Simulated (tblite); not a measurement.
**Geometry relaxation, with input and output: Si₈H₂O₁₂F₆**

- system: Si₈H₂O₁₂F₆
- method: GFN2-xTB geometry optimisation, gas phase (tblite 0.8.0)

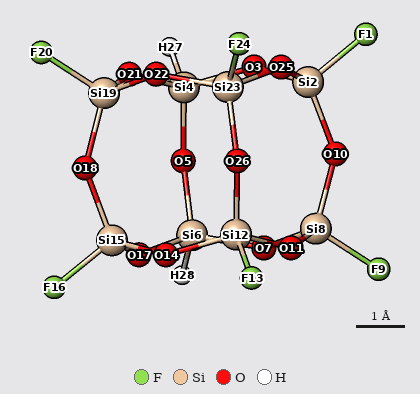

Figure 1. The starting structure (ball-and-stick view, seen at a tilt; atoms are numbered from 1 in the order of the input).

The input
```
{"job": {"kind": "relax", "xc": "GFN2-xTB", "basis": "xTB"}, "charge": 0, "multiplicity": 1}
F     -1.054700    -3.285400     2.557900
Si    -0.671300    -2.059500     1.597000
O      0.884900    -2.293700     1.128000
Si     2.106800    -1.676800     0.229800
O      1.701700    -1.608600    -1.346600
Si     0.673200    -0.947400    -2.445800
O     -0.867300    -1.393200    -2.147100
Si    -2.087600    -1.329200    -1.058800
F     -3.328900    -2.119700    -1.694800
O     -1.697000    -2.081800     0.336200
O     -2.568300     0.206500    -0.799200
Si    -2.092300     1.664000    -0.240200
F     -3.338900     2.661000    -0.371600
O     -0.869400     2.284200    -1.135700
Si     0.671300     2.061900    -1.608100
F      1.066100     3.276000    -2.560000
O      0.826800     0.682900    -2.478600
O      1.697000     2.073900    -0.338700
Si     2.095900     1.328500     1.058400
F      3.343000     2.110600     1.690100
O      2.571100    -0.211500     0.792700
O      0.874500     1.389800     2.137500
Si    -0.662700     0.940100     2.431800
F     -1.072400     1.492600     3.866700
O     -0.818800    -0.686100     2.474500
O     -1.698100     1.596500     1.344100
H      3.256900    -2.595600     0.361800
H      1.046100    -1.463600    -3.772800
```

The first line tells a small driver script what to run in tblite; the rest is the geometry in Å.

Machine: 2 CPU threads, shared host.

Command:
```bash
OMP_NUM_THREADS=2 python <driver script> task.json out
```

Output
```
step      E/eV     max force
  0   -2552.87794    0.973
  1   -2553.00181    0.540
  2   -2553.15097    0.730
  3   -2553.23687    0.626
  4   -2553.26111    0.165
  5   -2553.26433    0.094
  6   -2553.26685    0.102
  7   -2553.26802    0.090
  8   -2553.26846    0.036
  9   -2553.26861    0.036
 10   -2553.26875    0.037
 11   -2553.26891    0.029
 12   -2553.26910    0.028
 13   -2553.26931    0.026
 14   -2553.26949    0.032
 15   -2553.26958    0.022
 16   -2553.26962    0.011
```

Trajectory as extended XYZ (Å, eV, eV/Å), 8 of the 17 frames kept, from step=0 to step=16
```
28
Properties=species:S:1:pos:R:3:forces:R:3 step=0 energy=-2552.87794
F    -1.0547   -3.2854    2.5579    0.1640   0.6720  -0.5180
Si   -0.6713   -2.0595    1.5970    0.6180   0.0440   0.0310
O     0.8849   -2.2937    1.1280   -0.8620   0.4480   0.0500
Si    2.1068   -1.6768    0.2298    0.3200  -0.3170   0.0300
O     1.7017   -1.6086   -1.3466   -0.5050   0.4260   0.0210
Si    0.6732   -0.9474   -2.4458    0.4420  -0.1440  -0.0970
O    -0.8673   -1.3932   -2.1471   -0.4560   0.1830   0.7330
Si   -2.0876   -1.3292   -1.0588    0.3130  -0.0490  -0.2100
F    -3.3289   -2.1197   -1.6948    0.6330   0.4160   0.3550
O    -1.6970   -2.0818    0.3362    0.1890   0.3880  -0.1770
O    -2.5683    0.2065   -0.7992    0.4530   0.1090   0.1960
Si   -2.0923    1.6640   -0.2402    0.2220  -0.0190   0.0310
F    -3.3389    2.6610   -0.3716    0.6570  -0.5260   0.0470
O    -0.8694    2.2842   -1.1357   -0.1930  -0.4370   0.3890
Si    0.6713    2.0619   -1.6081    0.0950  -0.6870   0.0360
F     1.0661    3.2760   -2.5600   -0.1310  -0.3770   0.3290
O     0.8268    0.6829   -2.4786   -0.1910   0.3740   0.6450
O     1.6970    2.0739   -0.3387   -0.2900  -0.2990   0.1210
Si    2.0959    1.3285    1.0584    0.0220  -0.3730  -0.2280
F     3.3430    2.1106    1.6901   -0.6500  -0.3590  -0.3160
O     2.5711   -0.2115    0.7927   -0.5030   0.5710   0.0000
O     0.8745    1.3898    2.1375   -0.2410  -0.1960  -0.2940
Si   -0.6627    0.9401    2.4318   -0.0570  -0.2480  -0.4790
F    -1.0724    1.4926    3.8667    0.1540  -0.1700  -0.4750
O    -0.8188   -0.6861    2.4745    0.1440   0.1930  -0.4860
O    -1.6981    1.5965    1.3441    0.4050  -0.3340  -0.2660
H     3.2569   -2.5956    0.3618   -0.5640   0.4690  -0.0360
H     1.0461   -1.4636   -3.7728   -0.1880   0.2430   0.5690
28
Properties=species:S:1:pos:R:3:forces:R:3 step=2 energy=-2553.15097
F    -1.0476   -3.2559    2.5353   -0.0080   0.0630  -0.0290
Si   -0.6546   -2.0480    1.5929   -0.3880   0.4900  -0.3760
O     0.8596   -2.2704    1.1228    0.5590   0.2190  -0.3620
Si    2.1127   -1.6840    0.2341   -0.5500   0.4440   0.0090
O     1.6803   -1.5892   -1.3394   -0.0280   0.0980   0.3760
Si    0.6820   -0.9486   -2.4464   -0.4380   0.2550   0.3580
O    -0.8727   -1.3819   -2.1196    0.6110   0.1900  -0.1190
Si   -2.0738   -1.3239   -1.0580    0.2190   0.3810   0.4930
F    -3.3018   -2.1017   -1.6794    0.0110   0.0290   0.0350
O    -1.6837   -2.0628    0.3318    0.2210   0.1630   0.1020
O    -2.5450    0.2092   -0.7900    0.1940  -0.0910   0.0600
Si   -2.0782    1.6563   -0.2370    0.3160  -0.3820   0.0630
F    -3.3101    2.6380   -0.3695    0.0650  -0.0490   0.0100
O    -0.8708    2.2631   -1.1200    0.3110  -0.1270  -0.0100
Si    0.6693    2.0362   -1.5985   -0.2600   0.1090   0.4090
F     1.0592    3.2558   -2.5426   -0.0970  -0.2780   0.2430
O     0.8179    0.6879   -2.4515   -0.0530  -0.5380  -0.0060
O     1.6826    2.0587   -0.3332   -0.1360  -0.0950  -0.0110
Si    2.0855    1.3165    1.0488   -0.5710  -0.0170  -0.0700
F     3.3136    2.0945    1.6757   -0.1120  -0.0410  -0.0570
O     2.5472   -0.1994    0.7883   -0.1730  -0.5090  -0.1950
O     0.8657    1.3796    2.1204   -0.0810  -0.1120  -0.1820
Si   -0.6647    0.9293    2.4073    0.1790  -0.0500  -0.1810
F    -1.0645    1.4836    3.8420    0.0960  -0.1260  -0.3280
O    -0.8113   -0.6799    2.4499    0.0510   0.0160  -0.1580
O    -1.6785    1.5803    1.3308    0.0840  -0.0770  -0.1320
H     3.2319   -2.5748    0.3606    0.0180  -0.0110   0.0360
H     1.0374   -1.4524   -3.7473   -0.0400   0.0440   0.0230
28
Properties=species:S:1:pos:R:3:forces:R:3 step=5 energy=-2553.26433
F    -1.0436   -3.2326    2.5186   -0.0030   0.0530  -0.0290
Si   -0.6530   -2.0240    1.5738    0.0390   0.0090  -0.0280
O     0.8619   -2.2490    1.1084    0.0310  -0.0540   0.0300
Si    2.0946   -1.6700    0.2323    0.0210   0.0020  -0.0350
O     1.6651   -1.5727   -1.3211    0.0170  -0.0140  -0.0400
Si    0.6733   -0.9411   -2.4288    0.0250  -0.0170   0.0180
O    -0.8561   -1.3679   -2.1057   -0.0100  -0.0200  -0.0430
Si   -2.0524   -1.3072   -1.0425    0.0550   0.0030  -0.0270
F    -3.2815   -2.0869   -1.6659    0.0490   0.0450   0.0460
O    -1.6703   -2.0457    0.3317   -0.0650  -0.0480   0.0000
O    -2.5261    0.2065   -0.7825   -0.0840  -0.0070  -0.0180
Si   -2.0568    1.6380   -0.2341    0.0060  -0.0060  -0.0140
F    -3.2880    2.6205   -0.3676    0.0200  -0.0160   0.0000
O    -0.8610    2.2475   -1.1110   -0.0160   0.0760  -0.0310
Si    0.6594    2.0191   -1.5790    0.0150  -0.0700   0.0060
F     1.0501    3.2305   -2.5201   -0.0210  -0.0360   0.0430
O     0.8102    0.6736   -2.4348    0.0080   0.0060  -0.0490
O     1.6693    2.0481   -0.3299    0.0310   0.0590   0.0070
Si    2.0585    1.3024    1.0389   -0.0140  -0.0450  -0.0290
F     3.2876    2.0816    1.6632   -0.0740  -0.0270  -0.0290
O     2.5259   -0.2073    0.7799    0.0470  -0.0050   0.0250
O     0.8567    1.3702    2.1047    0.0430   0.0440   0.0500
Si   -0.6566    0.9208    2.3854    0.0140  -0.0040  -0.0180
F    -1.0553    1.4724    3.8118    0.0050  -0.0030  -0.0140
O    -0.8062   -0.6744    2.4321   -0.0330  -0.0260   0.0840
O    -1.6650    1.5691    1.3196   -0.0550   0.0550   0.0530
H     3.2172   -2.5623    0.3621   -0.0220   0.0200   0.0230
H     1.0297   -1.4431   -3.7308   -0.0270   0.0280   0.0220
28
Properties=species:S:1:pos:R:3:forces:R:3 step=7 energy=-2553.26802
F    -1.0439   -3.2289    2.5166    0.0010   0.0390  -0.0270
Si   -0.6513   -2.0220    1.5708    0.0230   0.0070   0.0160
O     0.8654   -2.2520    1.1094   -0.0280  -0.0110   0.0150
Si    2.0942   -1.6685    0.2299    0.0550  -0.0640   0.0300
O     1.6665   -1.5735   -1.3225    0.0210  -0.0150  -0.0330
Si    0.6736   -0.9414   -2.4265    0.0370  -0.0160  -0.0720
O    -0.8551   -1.3687   -2.1090   -0.0350  -0.0180  -0.0050
Si   -2.0479   -1.3057   -1.0427   -0.0070   0.0080  -0.0010
F    -3.2784   -2.0840   -1.6629    0.0200   0.0180   0.0170
O    -1.6740   -2.0483    0.3319    0.0060  -0.0080   0.0080
O    -2.5311    0.2058   -0.7835   -0.0030   0.0270   0.0040
Si   -2.0552    1.6367   -0.2348   -0.0110   0.0120   0.0130
F    -3.2866    2.6194   -0.3676    0.0230  -0.0190  -0.0040
O    -0.8614    2.2521   -1.1130   -0.0240  -0.0020   0.0090
Si    0.6595    2.0149   -1.5776   -0.0070  -0.0250   0.0080
F     1.0483    3.2273   -2.5165   -0.0040  -0.0070   0.0090
O     0.8105    0.6725   -2.4382    0.0040   0.0290  -0.0050
O     1.6709    2.0518   -0.3296    0.0000   0.0020  -0.0010
Si    2.0558    1.2991    1.0367    0.0040  -0.0020  -0.0110
F     3.2825    2.0799    1.6612   -0.0290  -0.0090  -0.0120
O     2.5286   -0.2091    0.7809    0.0190   0.0190   0.0110
O     0.8590    1.3727    2.1076   -0.0070   0.0030   0.0200
Si   -0.6549    0.9204    2.3840   -0.0330  -0.0130  -0.0160
F    -1.0546    1.4718    3.8098    0.0050   0.0040   0.0030
O    -0.8083   -0.6760    2.4373    0.0040   0.0010  -0.0020
O    -1.6685    1.5726    1.3225    0.0030   0.0010  -0.0030
H     3.2161   -2.5612    0.3639   -0.0190   0.0200   0.0140
H     1.0278   -1.4412   -3.7296   -0.0190   0.0190   0.0130
28
Properties=species:S:1:pos:R:3:forces:R:3 step=9 energy=-2553.26861
F    -1.0440   -3.2266    2.5152   -0.0070   0.0060  -0.0010
Si   -0.6503   -2.0206    1.5702    0.0000   0.0110  -0.0010
O     0.8656   -2.2527    1.1098    0.0040  -0.0010  -0.0040
Si    2.0954   -1.6699    0.2304    0.0000  -0.0060   0.0000
O     1.6677   -1.5742   -1.3235    0.0170  -0.0090  -0.0030
Si    0.6745   -0.9417   -2.4281    0.0000  -0.0030  -0.0030
O    -0.8555   -1.3693   -2.1100    0.0050  -0.0010  -0.0040
Si   -2.0469   -1.3047   -1.0422    0.0010   0.0110   0.0080
F    -3.2771   -2.0826   -1.6615   -0.0030   0.0040   0.0050
O    -1.6742   -2.0489    0.3322    0.0160   0.0100   0.0000
O    -2.5320    0.2065   -0.7835    0.0090   0.0080   0.0040
Si   -2.0548    1.6365   -0.2344   -0.0040   0.0040   0.0080
F    -3.2854    2.6185   -0.3678   -0.0070   0.0060  -0.0050
O    -0.8622    2.2527   -1.1129   -0.0030  -0.0100   0.0060
Si    0.6589    2.0132   -1.5766   -0.0150   0.0030   0.0030
F     1.0477    3.2259   -2.5150   -0.0020  -0.0020   0.0040
O     0.8108    0.6727   -2.4391    0.0020  -0.0020  -0.0040
O     1.6710    2.0525   -0.3296   -0.0070  -0.0090  -0.0010
Si    2.0545    1.2982    1.0360   -0.0120  -0.0050   0.0070
F     3.2802    2.0792    1.6603   -0.0040   0.0060   0.0000
O     2.5297   -0.2095    0.7813    0.0030  -0.0080  -0.0030
O     0.8589    1.3731    2.1087   -0.0130  -0.0100  -0.0010
Si   -0.6556    0.9199    2.3830   -0.0090   0.0040   0.0060
F    -1.0542    1.4717    3.8091    0.0020   0.0030   0.0040
O    -0.8085   -0.6762    2.4381    0.0050   0.0080  -0.0060
O    -1.6690    1.5733    1.3228    0.0040  -0.0020  -0.0010
H     3.2156   -2.5605    0.3650    0.0230  -0.0160   0.0180
H     1.0267   -1.4401   -3.7294   -0.0040   0.0000  -0.0360
28
Properties=species:S:1:pos:R:3:forces:R:3 step=11 energy=-2553.26891
F    -1.0447   -3.2249    2.5144   -0.0090  -0.0050   0.0100
Si   -0.6496   -2.0193    1.5702    0.0000  -0.0020  -0.0080
O     0.8658   -2.2532    1.1098    0.0190   0.0020  -0.0090
Si    2.0965   -1.6715    0.2307   -0.0050   0.0160  -0.0220
O     1.6696   -1.5752   -1.3246    0.0010   0.0010   0.0030
Si    0.6753   -0.9424   -2.4295   -0.0040  -0.0060   0.0190
O    -0.8557   -1.3698   -2.1106    0.0230   0.0100   0.0030
Si   -2.0464   -1.3034   -1.0415    0.0120   0.0010  -0.0100
F    -3.2767   -2.0816   -1.6604   -0.0050   0.0040   0.0060
O    -1.6729   -2.0483    0.3322    0.0080   0.0150  -0.0090
O    -2.5317    0.2076   -0.7832    0.0020  -0.0100   0.0000
Si   -2.0552    1.6370   -0.2335   -0.0080   0.0020  -0.0030
F    -3.2855    2.6185   -0.3683   -0.0180   0.0150  -0.0020
O    -0.8631    2.2522   -1.1123    0.0080   0.0020  -0.0040
Si    0.6576    2.0126   -1.5761    0.0030  -0.0030  -0.0060
F     1.0472    3.2253   -2.5141   -0.0040   0.0020   0.0020
O     0.8110    0.6728   -2.4398   -0.0030  -0.0190   0.0020
O     1.6704    2.0520   -0.3296   -0.0110  -0.0150   0.0060
Si    2.0532    1.2974    1.0361   -0.0040  -0.0120   0.0030
F     3.2787    2.0794    1.6598   -0.0060   0.0040   0.0010
O     2.5305   -0.2101    0.7813   -0.0110  -0.0110  -0.0060
O     0.8578    1.3724    2.1092    0.0040  -0.0070  -0.0100
Si   -0.6567    0.9201    2.3832    0.0090   0.0120   0.0150
F    -1.0539    1.4720    3.8093   -0.0040   0.0060   0.0110
O    -0.8081   -0.6755    2.4380   -0.0010   0.0030   0.0050
O    -1.6689    1.5734    1.3229   -0.0090   0.0070   0.0110
H     3.2172   -2.5614    0.3672    0.0190  -0.0140   0.0160
H     1.0257   -1.4395   -3.7323   -0.0050   0.0020  -0.0230
28
Properties=species:S:1:pos:R:3:forces:R:3 step=14 energy=-2553.26949
F    -1.0474   -3.2216    2.5139    0.0020   0.0010   0.0020
Si   -0.6472   -2.0171    1.5696    0.0130  -0.0110   0.0050
O     0.8682   -2.2541    1.1087    0.0000   0.0060  -0.0050
Si    2.0998   -1.6743    0.2287    0.0140  -0.0100  -0.0070
O     1.6741   -1.5776   -1.3273   -0.0070   0.0010  -0.0060
Si    0.6778   -0.9449   -2.4316    0.0170  -0.0050  -0.0110
O    -0.8533   -1.3698   -2.1115    0.0090   0.0040   0.0060
Si   -2.0437   -1.3009   -1.0421    0.0030  -0.0060  -0.0160
F    -3.2764   -2.0787   -1.6571    0.0000   0.0030  -0.0010
O    -1.6692   -2.0450    0.3310    0.0050   0.0060  -0.0040
O    -2.5310    0.2089   -0.7825   -0.0030  -0.0010  -0.0020
Si   -2.0574    1.6389   -0.2320   -0.0040   0.0060  -0.0040
F    -3.2879    2.6206   -0.3697   -0.0020   0.0020   0.0040
O    -0.8644    2.2515   -1.1116    0.0010   0.0030  -0.0040
Si    0.6556    2.0101   -1.5761    0.0090  -0.0120  -0.0090
F     1.0455    3.2244   -2.5120   -0.0030   0.0020  -0.0030
O     0.8111    0.6708   -2.4407   -0.0030  -0.0070   0.0110
O     1.6674    2.0485   -0.3289   -0.0100  -0.0150   0.0000
Si    2.0508    1.2940    1.0365    0.0150  -0.0040  -0.0080
F     3.2744    2.0802    1.6591   -0.0030  -0.0030   0.0030
O     2.5308   -0.2124    0.7806   -0.0080   0.0000  -0.0030
O     0.8562    1.3702    2.1094    0.0110   0.0020   0.0020
Si   -0.6586    0.9217    2.3854   -0.0020   0.0010   0.0010
F    -1.0540    1.4738    3.8119   -0.0060   0.0050   0.0090
O    -0.8076   -0.6742    2.4385   -0.0020  -0.0060   0.0040
O    -1.6705    1.5750    1.3245   -0.0150   0.0110   0.0080
H     3.2221   -2.5644    0.3741   -0.0220   0.0170   0.0000
H     1.0223   -1.4373   -3.7403   -0.0090   0.0120   0.0290
28
Properties=species:S:1:pos:R:3:forces:R:3 step=16 energy=-2553.26962
F    -1.0480   -3.2209    2.5141    0.0050   0.0010   0.0000
Si   -0.6461   -2.0171    1.5696    0.0030   0.0010   0.0040
O     0.8690   -2.2538    1.1080   -0.0040   0.0000  -0.0010
Si    2.1008   -1.6750    0.2277   -0.0030  -0.0030   0.0010
O     1.6748   -1.5780   -1.3280    0.0050  -0.0080  -0.0050
Si    0.6789   -0.9456   -2.4322    0.0040   0.0020   0.0000
O    -0.8520   -1.3695   -2.1114   -0.0010  -0.0030   0.0000
Si   -2.0429   -1.3005   -1.0430   -0.0030   0.0020   0.0010
F    -3.2764   -2.0779   -1.6565    0.0010   0.0000  -0.0050
O    -1.6679   -2.0439    0.3305    0.0080   0.0020   0.0000
O    -2.5309    0.2090   -0.7824    0.0010   0.0050  -0.0010
Si   -2.0581    1.6395   -0.2319    0.0030   0.0020   0.0040
F    -3.2887    2.6212   -0.3697    0.0040  -0.0030   0.0040
O    -0.8645    2.2514   -1.1117   -0.0040  -0.0010  -0.0010
Si    0.6555    2.0091   -1.5765   -0.0050   0.0010  -0.0020
F     1.0449    3.2242   -2.5117   -0.0010  -0.0020  -0.0030
O     0.8109    0.6697   -2.4404    0.0030   0.0030   0.0010
O     1.6662    2.0469   -0.3287   -0.0020  -0.0080  -0.0040
Si    2.0509    1.2930    1.0363    0.0020   0.0010   0.0010
F     3.2734    2.0803    1.6591    0.0040  -0.0020   0.0030
O     2.5303   -0.2132    0.7802    0.0030   0.0000  -0.0020
O     0.8563    1.3697    2.1094   -0.0010   0.0000   0.0050
Si   -0.6589    0.9222    2.3861   -0.0050  -0.0010  -0.0040
F    -1.0543    1.4744    3.8128   -0.0020   0.0000  -0.0030
O    -0.8075   -0.6741    2.4388    0.0010   0.0000   0.0000
O    -1.6716    1.5759    1.3253   -0.0060   0.0040   0.0030
H     3.2223   -2.5644    0.3757   -0.0080   0.0060  -0.0030
H     1.0211   -1.4362   -3.7408    0.0000   0.0020   0.0080
```

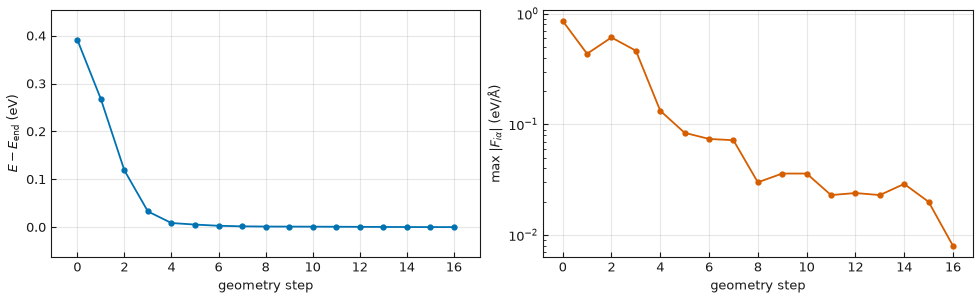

Figure 2. Progress of the relaxation, step by step (steps are counted from 0).

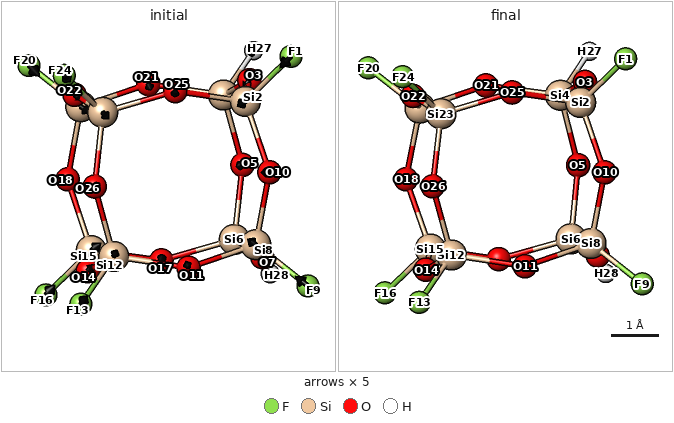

Figure 3. Before (left) and after (right) the relaxation, at one scale (ball-and-stick view, seen at a tilt). The black arrows give the displacements, magnified 5 times. F20 moves most after the best rigid fit: 0.082 Å. By element the largest moves are F 0.082 Å, Si 0.064 Å, H 0.049 Å, O 0.048 Å. Among the contacts that change: Si4–H27 1.478 → 1.439 Å, O7–Si8 1.636 → 1.601 Å, Si23–O26 1.639 → 1.606 Å, Si6–H28 1.472 → 1.439 Å. Among the angles that change: Si4–O5–Si6 145.0° → 147.6°, O5–Si4–H27 107.8° → 110.0°. Over 16 geometry steps the energy falls by 0.392 eV. The largest force component goes from 0.86 to 0.008 eV/Å. (Atoms are counted from 1 in the order of the input.)

Results in brief

- outcome: converged
- total energy: −2553.2696 eV
- HOMO: −13.34 eV
- LUMO: −5.75 eV
- point group: C2v
- dipole moment: 4.19 D
- wall time: 1.1 s (CPU time 1.5 s)
- peak memory: 0.18 GiB

Hardware: 2 threads of Arm Neoverse N1. The machine was shared with other jobs.
